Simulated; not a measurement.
# P: a trial structure relaxed, part 4 of 4

Where does P go from the start given, alpha-gallium type (Cmce, No. 64)?

DFT PBE, scalar-relativistic, plane waves, PAW. Earlier steps stand in the parts before.

### 5 The relaxation (candidate A)

File input.yaml:

```yaml
crystal:
  lattice:
    - [1.6606707961, -5.5248090001, 0.0]
    - [1.6606707961, 5.5248090001, 0.0]
    - [0.0, 0.0, 4.4912480067]
  atoms:
    - { symbol: P, position: [0.0963649199, 0.9036350801, 0.0838734828] }
    - { symbol: P, position: [0.5963649199, 0.4036350801, 0.4161265172] }
    - { symbol: P, position: [0.9036350801, 0.0963649199, 0.9161265172] }
    - { symbol: P, position: [0.4036350801, 0.5963649199, 0.5838734828] }
basis:
  ecutwfc: 420
kpoints:
  mp_grid: { grid: [14, 14, 10] }
hamiltonian:
  xc: pbe
scf:
  occupations: { method: gaussian, width: 0.1 }
output:
  forces: true
  stress: true
  eigenvalues: true
relax:
  adjacent_minimum: "off"
  f_tol: 0.01
  max_steps: 80
  cell: { stress_tol: 0.05 }
```

Log:

```text
Warning: RAYON_NUM_THREADS=1 ignored (pool sized by the plan → 1); use --threads N
Engine: dft, aarch64-unknown-linux-gnu
Pseudopotentials: kind: paw
Pseudopotential: P, paw, valence charge 5, recommended cutoff 420 eV (normal), P.paw
Functional definition: PBE
  parameter kappa = 0.804
  parameter beta = 0.06672455060314922
  exchange = pbe_x(kappa = kappa, mu = beta*pi^2/3)
  correlation = pbe_c(beta = beta)
Crystal: 4 atoms, lattice volume = 82.413 Å³
Basis set: ecut = 420 eV, 1641 PW (Γ), exchange–correlation on 80×80×64 points (8 copies of the dense FFT grid, shifted against one another)
Bands: 14, of which v1, the nominal top of the filled ones, is band 10 counted from 1 (9 counted from 0)
Symmetry: 8 space group operations
Space group: Cmce (ITA 64), of the structure as read, at distance tolerance 4.4e-5 Å
k-points: 342 of 1960
Non-local potential: P, projectors of the file, l = 0: 2, l = 1: 2, l = 2: 2
PAW form: soft (Blöchl's): semilocal exchange-correlation on the pseudo side does not see the compensation charge
PAW one-centre angular grid: P, 110 points (default); XC on 64 Gauss nodes
Initial density: superposition of atomic densities (neutral atoms: chi_scale 0, normalization atom), corrected by the library's trained network
Initial wavefunctions: pseudopotential atomic-orbital guess
Functional: x = pbe(κ = 0.804, μ = 0.2195149727645171), c = pbe(β = 0.06672455060314922)
SCF iter   1: F=—  HF=-3022.695093 eV  |F-HF|=—  |Δ(HF+E_count)|=         —  Δρ=2.11e-3  dr2=2.89e-3  ethr=1.77e-3  ⟨swp⟩=7.2  Hψ=35134  notcnv=0
preconditioner: auto → Kerker (q_TF=auto, 2.155 Å⁻¹)  [metal: Δε(μ)=0.081 eV  Ē_g=8.812 eV  σ=0.100 eV  W_gap=0.39  n_scr=12 (ndim 8)  ℏωp=18.3 eV  f_vac=0.000  D(μ)=0.05/eV (n_scr^D=0)]
SCF iter   2: F=—  HF=-3022.694385 eV  |F-HF|=—  |Δ(HF+E_count)|=   7.08e-4  Δρ=1.12e-3  dr2=6.57e-4  ethr=1.44e-5  ⟨swp⟩=2.7  Hψ=11142  notcnv=0
SCF iter   3: F=—  HF=-3022.694511 eV  |F-HF|=—  |Δ(HF+E_count)|=   1.26e-4  Δρ=2.37e-4  dr2=5.01e-5  ethr=3.29e-6  ⟨swp⟩=2.8  Hψ=8338  notcnv=0
SCF iter   4: F=—  HF=-3022.694527 eV  |F-HF|=—  |Δ(HF+E_count)|=   1.62e-5  Δρ=6.23e-5  dr2=7.14e-6  ethr=2.50e-7  ⟨swp⟩=2.7  Hψ=7903  notcnv=0
SCF iter   5: F=—  HF=-3022.694527 eV  |F-HF|=—  |Δ(HF+E_count)|=   2.36e-7  Δρ=1.27e-5  dr2=2.96e-7  ethr=3.57e-8  ⟨swp⟩=2.1  Hψ=7328  notcnv=0
SCF iter   6: F=-3022.694527 eV  HF=-3022.694527 eV  |F-HF|=8.56e-10  |Δ(HF+E_count)|=   1.91e-8  Δρ=3.20e-6  dr2=1.84e-8  ethr=5.00e-10  ⟨swp⟩=8.6  Hψ=28690  notcnv=0
SCF 1 converged in 6 iterations: F = -3022.694527 eV  dr2 = 1.84e-8
relax step   1: F+E_penalty+E_count = -3022.69452732 eV  Δ(F+E_penalty+E_count) = +0.000e0 eV  max|allowed force component| = 2.993e-2 eV/Å  Δτ_max = 0.0000 Å  P = +0.215 GPa  Ω = 82.413 Å³  (6 SCF iters, dr2 threshold 1.00e-7 eV, accepted)
Crystal: 4 atoms, lattice volume = 83.456 Å³
Basis set: ecut = 420 eV, 1657 PW (Γ), exchange–correlation on 80×80×64 points (8 copies of the dense FFT grid, shifted against one another)
Initial density: handed on by an earlier stage of this run
Initial wavefunctions: those handed on with the density
iter 1 solved again at ethr=1.69e-6 eV; its pass at ethr=3.10e-3 eV (dr2=3.39e-4 eV) is discarded
SCF iter   1: F=—  HF=-3022.696427 eV  |F-HF|=—  |Δ(HF+E_count)|=         —  Δρ=8.80e-4  dr2=3.40e-4  ethr=1.69e-6  ⟨swp⟩=3.5  Hψ=41232  notcnv=0
preconditioner: auto → Kerker (q_TF=auto, 2.150 Å⁻¹)  [metal: Δε(μ)=0.054 eV  Ē_g=8.801 eV  σ=0.100 eV  W_gap=0.30  n_scr=12 (ndim 8)  ℏωp=18.2 eV  f_vac=0.000  D(μ)=0.03/eV (n_scr^D=0)]
SCF iter   2: F=—  HF=-3022.696434 eV  |F-HF|=—  |Δ(HF+E_count)|=   6.98e-6  Δρ=5.18e-4  dr2=1.21e-4  ethr=1.69e-6  ⟨swp⟩=1.1  Hψ=4829  notcnv=0
SCF iter   3: F=—  HF=-3022.696447 eV  |F-HF|=—  |Δ(HF+E_count)|=   1.36e-5  Δρ=4.14e-5  dr2=1.56e-6  ethr=6.05e-7  ⟨swp⟩=2.4  Hψ=8195  notcnv=0
SCF iter   4: F=-3022.696448 eV  HF=-3022.696448 eV  |F-HF|=3.59e-8  |Δ(HF+E_count)|=   9.89e-7  Δρ=6.88e-6  dr2=3.24e-8  ethr=2.00e-9  ⟨swp⟩=8.7  Hψ=28735  notcnv=0
SCF 2 converged in 4 iterations: F = -3022.696448 eV  dr2 = 3.24e-8
relax step   2: F+E_penalty+E_count = -3022.69644832 eV  Δ(F+E_penalty+E_count) = -1.921e-3 eV  max|allowed force component| = 3.669e-2 eV/Å  Δτ_max = 0.0097 Å  P = +0.055 GPa  Ω = 83.456 Å³  energy of the carried Pulay correction = -1.228e-4 eV  (4 SCF iters, dr2 threshold 4.00e-7 eV, accepted)
Crystal: 4 atoms, lattice volume = 85.067 Å³
Basis set: ecut = 420 eV, 1701 PW (Γ), exchange–correlation on 80×80×64 points (8 copies of the dense FFT grid, shifted against one another)
iter 1 solved again at ethr=4.69e-6 eV; its pass at ethr=3.10e-3 eV (dr2=9.38e-4 eV) is discarded
SCF iter   1: F=—  HF=-3022.697280 eV  |F-HF|=—  |Δ(HF+E_count)|=         —  Δρ=1.43e-3  dr2=9.47e-4  ethr=4.69e-6  ⟨swp⟩=3.1  Hψ=42603  notcnv=0
preconditioner: auto → none  [insulator: Δε(μ)=0.136 eV  Ē_g=8.792 eV  σ=0.100 eV  W_gap=0.66  n_scr=12 (ndim 8)  ℏωp=18.0 eV  f_vac=0.000  D(μ)=0.02/eV (n_scr^D=0)  ε∞_Penn≈5.2]
SCF iter   2: F=—  HF=-3022.697252 eV  |F-HF|=—  |Δ(HF+E_count)|=   2.89e-5  Δρ=6.81e-4  dr2=2.01e-4  ethr=4.69e-6  ⟨swp⟩=1.1  Hψ=4995  notcnv=0
SCF iter   3: F=—  HF=-3022.697296 eV  |F-HF|=—  |Δ(HF+E_count)|=   4.46e-5  Δρ=8.20e-5  dr2=7.47e-6  ethr=1.00e-6  ⟨swp⟩=2.5  Hψ=8128  notcnv=0
SCF iter   4: F=—  HF=-3022.697296 eV  |F-HF|=—  |Δ(HF+E_count)|=   2.60e-7  Δρ=3.40e-5  dr2=3.55e-6  ethr=3.74e-8  ⟨swp⟩=2.7  Hψ=9232  notcnv=0
SCF iter   5: F=—  HF=-3022.697296 eV  |F-HF|=—  |Δ(HF+E_count)|=   7.78e-7  Δρ=1.24e-5  dr2=2.49e-7  ethr=1.77e-8  ⟨swp⟩=2.0  Hψ=7090  notcnv=0
SCF iter   6: F=-3022.697296 eV  HF=-3022.697296 eV  |F-HF|=9.57e-9  |Δ(HF+E_count)|=   4.45e-8  Δρ=3.42e-6  dr2=1.79e-8  ethr=1.01e-9  ⟨swp⟩=6.3  Hψ=24514  notcnv=0
SCF 3 converged in 6 iterations: F = -3022.697296 eV  dr2 = 1.79e-8
relax step   3: F+E_penalty+E_count = -3022.69729557 eV  Δ(F+E_penalty+E_count) = -8.473e-4 eV  max|allowed force component| = 2.244e-2 eV/Å  Δτ_max = 0.0167 Å  P = -0.049 GPa  Ω = 85.067 Å³  energy of the carried Pulay correction = -3.092e-4 eV  (6 SCF iters, dr2 threshold 2.01e-7 eV, accepted)
Crystal: 4 atoms, lattice volume = 85.345 Å³
iter 1 solved again at ethr=1.39e-6 eV; its pass at ethr=3.10e-3 eV (dr2=2.79e-4 eV) is discarded
SCF iter   1: F=—  HF=-3022.696604 eV  |F-HF|=—  |Δ(HF+E_count)|=         —  Δρ=6.95e-4  dr2=4.17e-4  ethr=1.39e-6  ⟨swp⟩=3.2  Hψ=40255  notcnv=0
preconditioner: auto → none  [insulator: Δε(μ)=0.126 eV  Ē_g=8.798 eV  σ=0.100 eV  W_gap=0.62  n_scr=12 (ndim 8)  ℏωp=18.0 eV  f_vac=0.000  D(μ)=0.02/eV (n_scr^D=0)  ε∞_Penn≈5.2]
SCF iter   2: F=—  HF=-3022.696519 eV  |F-HF|=—  |Δ(HF+E_count)|=   8.42e-5  Δρ=3.01e-4  dr2=4.91e-5  ethr=1.39e-6  ⟨swp⟩=2.1  Hψ=7505  notcnv=0
SCF iter   3: F=—  HF=-3022.696532 eV  |F-HF|=—  |Δ(HF+E_count)|=   1.28e-5  Δρ=1.22e-4  dr2=1.45e-5  ethr=2.46e-7  ⟨swp⟩=2.2  Hψ=7613  notcnv=0
SCF iter   4: F=—  HF=-3022.696532 eV  |F-HF|=—  |Δ(HF+E_count)|=   5.66e-7  Δρ=4.03e-5  dr2=1.25e-6  ethr=7.27e-8  ⟨swp⟩=2.0  Hψ=7189  notcnv=0
iter 5 did not close the SCF: its close was put off for the readings that it lacked (scf_convergence_deferred on its scf_iter line)
SCF iter   5: F=-3022.696532 eV  HF=-3022.696532 eV  |F-HF|=2.81e-8  |Δ(HF+E_count)|=   2.51e-7  Δρ=9.77e-6  dr2=4.55e-8  ethr=6.26e-9  ⟨swp⟩=2.7  Hψ=8840  notcnv=0
SCF iter   6: F=-3022.696532 eV  HF=-3022.696532 eV  |F-HF|=4.04e-10  |Δ(HF+E_count)|=   3.38e-8  Δρ=9.75e-7  dr2=7.21e-10  ethr=2.27e-10  ⟨swp⟩=4.5  Hψ=25327  notcnv=0
SCF 4 converged in 6 iterations: F = -3022.696532 eV  dr2 = 7.21e-10
relax step   4: F+E_penalty+E_count = -3022.69653188 eV  Δ(F+E_penalty+E_count) = +7.637e-4 eV  max|allowed force component| = 3.907e-2 eV/Å  Δτ_max = 0.0056 Å  P = +0.098 GPa  Ω = 85.345 Å³  energy of the carried Pulay correction = -3.411e-4 eV  (6 SCF iters, dr2 threshold 1.85e-7 eV, rejected (line search))
Crystal: 4 atoms, lattice volume = 85.036 Å³
iter 1 solved again at ethr=7.45e-7 eV; its pass at ethr=3.10e-3 eV (dr2=1.49e-4 eV) is discarded
SCF iter   1: F=—  HF=-3022.697554 eV  |F-HF|=—  |Δ(HF+E_count)|=         —  Δρ=5.17e-4  dr2=2.04e-4  ethr=7.45e-7  ⟨swp⟩=3.5  Hψ=40389  notcnv=0
preconditioner: auto → none  [insulator: Δε(μ)=0.116 eV  Ē_g=8.794 eV  σ=0.100 eV  W_gap=0.58  n_scr=12 (ndim 8)  ℏωp=18.0 eV  f_vac=0.000  D(μ)=0.02/eV (n_scr^D=0)  ε∞_Penn≈5.2]
SCF iter   2: F=—  HF=-3022.697518 eV  |F-HF|=—  |Δ(HF+E_count)|=   3.57e-5  Δρ=2.30e-4  dr2=2.39e-5  ethr=7.45e-7  ⟨swp⟩=2.4  Hψ=7633  notcnv=0
SCF iter   3: F=—  HF=-3022.697528 eV  |F-HF|=—  |Δ(HF+E_count)|=   9.35e-6  Δρ=7.82e-5  dr2=5.04e-6  ethr=1.19e-7  ⟨swp⟩=2.6  Hψ=8441  notcnv=0
SCF iter   4: F=—  HF=-3022.697529 eV  |F-HF|=—  |Δ(HF+E_count)|=   8.45e-7  Δρ=2.49e-5  dr2=9.10e-7  ethr=2.52e-8  ⟨swp⟩=2.1  Hψ=7341  notcnv=0
SCF iter   5: F=—  HF=-3022.697529 eV  |F-HF|=—  |Δ(HF+E_count)|=   3.03e-8  Δρ=5.81e-6  dr2=1.92e-8  ethr=4.55e-9  ⟨swp⟩=2.1  Hψ=7528  notcnv=0
SCF iter   6: F=—  HF=-3022.697529 eV  |F-HF|=—  |Δ(HF+E_count)|=   1.03e-8  Δρ=7.01e-7  dr2=5.78e-10  ethr=9.61e-11  ⟨swp⟩=2.4  Hψ=8530  notcnv=0
SCF iter   7: F=-3022.697529 eV  HF=-3022.697529 eV  |F-HF|=4.55e-12  |Δ(HF+E_count)|=  2.59e-10  Δρ=1.05e-7  dr2=7.00e-12  ethr=1.00e-12  ⟨swp⟩=6.1  Hψ=30222  notcnv=0
SCF 5 converged in 7 iterations: F = -3022.697529 eV  dr2 = 7.00e-12
relax step   5: F+E_penalty+E_count = -3022.69752857 eV  Δ(F+E_penalty+E_count) = -2.330e-4 eV  max|allowed force component| = 2.179e-3 eV/Å  Δτ_max = 0.0021 Å  P = +0.009 GPa  Ω = 85.036 Å³  energy of the carried Pulay correction = -3.058e-4 eV  (7 SCF iters, accepted)
Initial wavefunctions: pseudopotential atomic-orbital guess (no wavefunctions were taken with the density)
iter 1 solved again at ethr=9.30e-7 eV; its pass at ethr=3.10e-3 eV (dr2=1.86e-4 eV) is discarded
SCF iter   1: F=—  HF=-3022.697970 eV  |F-HF|=—  |Δ(HF+E_count)|=         —  Δρ=2.90e-5  dr2=6.48e-8  ethr=9.30e-7  ⟨swp⟩=3.8  Hψ=51540  notcnv=0
eigensolver tolerance schedule: the retry pair's looser diagonalisation over-reported the residual by 2869.88 of it (diagonalisation noise at 6.19 of the residual, at the tolerance the schedule requests for it); recorded, not acted on — ethr = c·dr2/N_el stays at c = 1.0e-1
preconditioner: auto → none  [insulator: Δε(μ)=0.116 eV  Ē_g=8.795 eV  σ=0.100 eV  W_gap=0.58  n_scr=12 (ndim 8)  ℏωp=18.0 eV  f_vac=0.000  D(μ)=0.02/eV (n_scr^D=0)  ε∞_Penn≈5.2]
SCF iter   2: F=—  HF=-3022.697975 eV  |F-HF|=—  |Δ(HF+E_count)|=   4.73e-6  Δρ=1.47e-5  dr2=1.65e-8  ethr=3.24e-10  ⟨swp⟩=3.8  Hψ=11414  notcnv=0
SCF iter   3: F=—  HF=-3022.697975 eV  |F-HF|=—  |Δ(HF+E_count)|=   2.81e-7  Δρ=8.93e-7  dr2=5.87e-10  ethr=8.27e-11  ⟨swp⟩=2.0  Hψ=8219  notcnv=0
SCF iter   4: F=—  HF=-3022.697975 eV  |F-HF|=—  |Δ(HF+E_count)|=  5.00e-12  Δρ=3.17e-7  dr2=6.33e-11  ethr=2.94e-12  ⟨swp⟩=3.0  Hψ=10040  notcnv=0
iter 5 did not close the SCF: its close was put off for the readings that it lacked (scf_convergence_deferred on its scf_iter line)
SCF iter   5: F=-3022.697975 eV  HF=-3022.697975 eV  |F-HF|=6.82e-12  |Δ(HF+E_count)|=  1.82e-12  Δρ=1.81e-7  dr2=1.34e-11  ethr=1.00e-12  ⟨swp⟩=2.1  Hψ=7135  notcnv=0
SCF iter   6: F=-3022.697975 eV  HF=-3022.697975 eV  |F-HF|=2.27e-12  |Δ(HF+E_count)|=  6.37e-12  Δρ=6.29e-8  dr2=1.31e-12  ethr=1.00e-12  ⟨swp⟩=5.5  Hψ=24124  notcnv=0
SCF 6 converged in 6 iterations: F = -3022.697975 eV  dr2 = 1.31e-12
relax step   6: F+E_penalty+E_count = -3022.69797516 eV  Δ(F+E_penalty+E_count) = -4.466e-4 eV  max|allowed force component| = 2.188e-3 eV/Å  Δτ_max = 0.0000 Å  P = +0.023 GPa  Ω = 85.036 Å³  stress off target by 3.47e-2 GPa  SCF on the basis re-selected at this cell (its energy is not comparable with the rows above)  (6 SCF iters)
basis re-selected at this cell: Δ(F+E_penalty+E_count) = -4.466e-4 eV, ΔP = +0.013 GPa vs the last step (what re-selecting the basis moved, of the pressure what is left beyond the Pulay correction that the steps carried, after the strain that the cell walked since its last selection, with what the two solves' SCF thresholds leave and, on support functions, any second-order correction that the steps lacked; it is no measure of the basis error at this ecutwfc). This SCF's stress stands 3.47e-2 GPa from its target on what of the cell is left free (relax.cell.stress_tol is 5.00e-2 GPa) and its largest allowed force component is 2.19e-3 eV/Å (relax.f_tol is 1.00e-2 eV/Å): within both
SCF converged after 6 iterations
Free energy (F): -3022.697975 eV
Harris-Foulkes:  -3022.697975 eV  (|F-HF|=2.27e-12)
Internal energy: -3022.697872 eV  (E = F + TS)
E sigma→0 (E₀):  -3022.697923 eV
Entropy (-TS):   -0.000104 eV (-0.026 meV/atom)
Fermi energy:    6.371579 eV
--- Per-component energies (eV) ---
  E_band       = -6.534327
  E_kinetic    = 278.547222
  E_local      = -365.424588  (includes V_loc(G=0)·N_el)
  E_nonlocal   = 135.500316
  E_hartree    = 107.919794
  E_xc         = -244.370421
  E_vxc        = -240.912075  (∫ρ·V_xc dr)
  E_paw        = -2277.276861  (= ΣΔE_a)
  E_vpaw       = -30.084809  (= ΣTr[D̂ρ^β])
  E_aug_tail   = 0.000013  (compensation charges beyond the density's cutoff)
  E_ewald      = -657.593348
  E_smearing   = -0.000104  (= −TS)
  E_closure    = -0.000000  (closes the sum)
  Σ components = -3022.697975   (vs F -3022.697975, Δ=0.00e0)
--- Forces (eV/Å), atoms counted from 1 ---
  atom   1  P      0.00000000     0.00076090    -0.00218778
  atom   2  P     -0.00000000     0.00076090     0.00218778
  atom   3  P     -0.00000000    -0.00076090     0.00218778
  atom   4  P      0.00000000    -0.00076090    -0.00218778
  max |Σ_I F_I| component: 1.30e-18 eV/Å
--- Stress (GPa, compression-positive) ---
        0.013249      -0.000000       0.000000
       -0.000000       0.020186      -0.000000
        0.000000      -0.000000       0.034697
  P = ⅓ Tr σ = 0.0227 GPa (0.227 kbar)
--- Band table (eV; the first three rows and the last of 342) ---
  k-point 0: bands = ["-9.1970", "-6.5427", "-3.2960", "-0.1780", "1.3412", "1.5559", "2.4919", "3.6770", "3.9906", "5.3023", "7.0242", "7.5030", "8.3714", "9.1935"]
  k-point 1: bands = ["-9.1463", "-6.6198", "-3.3051", "-0.3051", "1.2271", "1.7654", "2.5297", "3.9637", "4.0020", "4.9133", "7.3676", "7.6230", "8.2825", "9.1342"]
  k-point 2: bands = ["-8.9963", "-6.8461", "-3.2816", "-0.7114", "1.1681", "2.3287", "2.6405", "3.8794", "4.1939", "4.6797", "7.6331", "8.0261", "8.2863", "9.0163"]
  k-point 341: bands = ["-7.9903", "-7.9903", "-2.8238", "-2.8238", "3.2668", "3.2668", "3.5236", "3.5236", "4.5143", "4.5143", "7.8330", "7.8330", "8.8586", "8.8586"]
--- Relaxed structure (5 steps of the walk, 4 accepted, 1 SCFs on fresh bases) ---
  F+E_penalty+E_count = -3022.69797516 eV   max|allowed force component| = 2.188e-3 eV/Å   (the final SCF, on the basis selected at the relaxed cell)
  cell:  # Å, volume = 85.0364 Å³
    - [1.6547643641294487, -5.635743819130575, 0.0]
    - [1.6547643641294487, 5.635743819130575, 0.0]
    - [0.0, 0.0, 4.5591856783628515]
  atoms:
    - { symbol: P, position: [0.0941970811241013, 0.9058029188758986, 0.08638054180999072] }
    - { symbol: P, position: [0.5941970811241012, 0.40580291887589864, 0.4136194581900093] }
    - { symbol: P, position: [0.9058029188758986, 0.0941970811241013, 0.9136194581900094] }
    - { symbol: P, position: [0.40580291887589864, 0.5941970811241012, 0.5863805418099908] }
```

Wall time 2.5 min (1 thread of an Arm CPU, shared host); peak memory 0.64 GiB.

Relaxation path:

| step | E - E(step 1) (eV/cell) | largest force component (eV/Å) | pressure (GPa) | volume (Å³) |
| --- | --- | --- | --- | --- |
| 1 | 0.0000 | 0.0299 | 0.22 | 82.41 |
| 2 | -0.0019 | 0.0367 | 0.05 | 83.46 |
| 3 | -0.0028 | 0.0224 | -0.05 | 85.07 |
| 4 | -0.0020 | 0.0391 | 0.10 | 85.35 |
| 5 | -0.0030 | 0.0022 | 0.01 | 85.04 |
| 6 | -0.0034 | 0.0022 | 0.02 | 85.04 |

Step 1 is the start. Step 6 repeats the geometry before it on a plane-wave basis chosen anew for that cell, so its energy need not be comparable with the rows above.

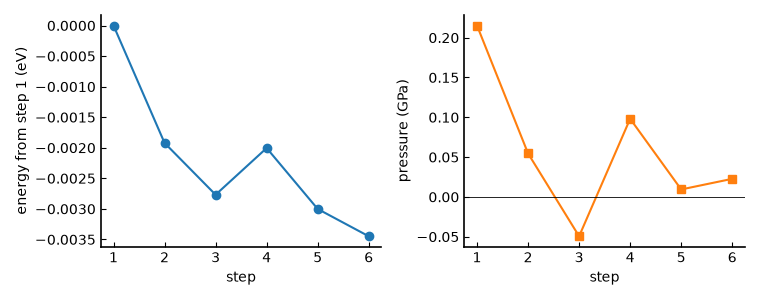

Energy and pressure along the relaxation.

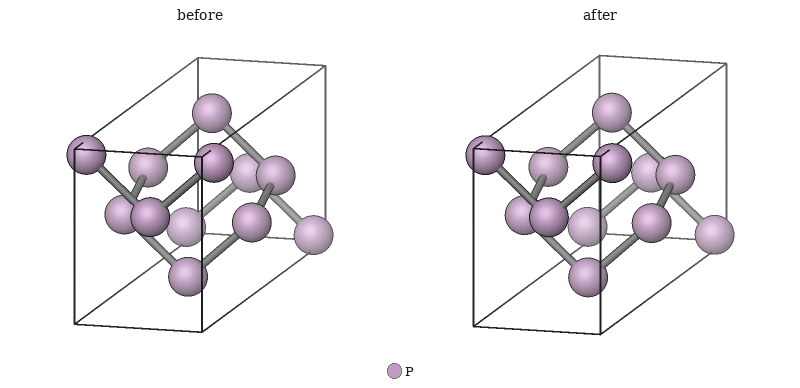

The structure before (left) and after (right) the relaxation, drawn at the same scale.

Lengths and angles in the start's conventional setting:

|  | before | after | change |
| --- | --- | --- | --- |
| a (Å) | 3.321 | 3.310 | -0.4 % |
| b (Å) | 11.050 | 11.271 | +2.0 % |
| c (Å) | 4.491 | 4.559 | +1.5 % |
| volume (Å³/atom) | 20.60 | 21.26 | +3.2 % |
| shortest distance (Å) | 2.233 | 2.228 | -0.2 % |
| space group (0.01 Å) | Cmce | Cmce | same |

Forces and stress were held to the start's 8 operations: a distortion of lower symmetry was not tested.

### 6 Results

What follows sums up all 4 parts.

Rows marked E are candidates relaxed earlier by the same steps.

| candidate | start | space group at the end | atoms | volume (Å³/atom) | energy above the lowest (meV/atom) | gap on the mesh (eV) |
| --- | --- | --- | --- | --- | --- | --- |
| A | alpha-gallium type (Cmce, No. 64) | Cmce | 4 | 21.26 | 0.0 | 0.12 |
| E1 | black phosphorus type (Cmce, No. 64) | Cmce | 4 | 21.42 | 0.1 | 0.15 |
| E2 | dhcp type (P6_3/mmc, No. 194) | P6_3/mmc | 4 | 15.13 | 297.7 | 0.00 |

What this shows: A and E1 end within 0.1 meV/atom of each other in the same space group, most likely the same structure. Other structures, not tried here, may lie lower.

These are semilocal Kohn-Sham gaps, which aren't the measured quantity. Such gaps usually fall short of the measured ones.
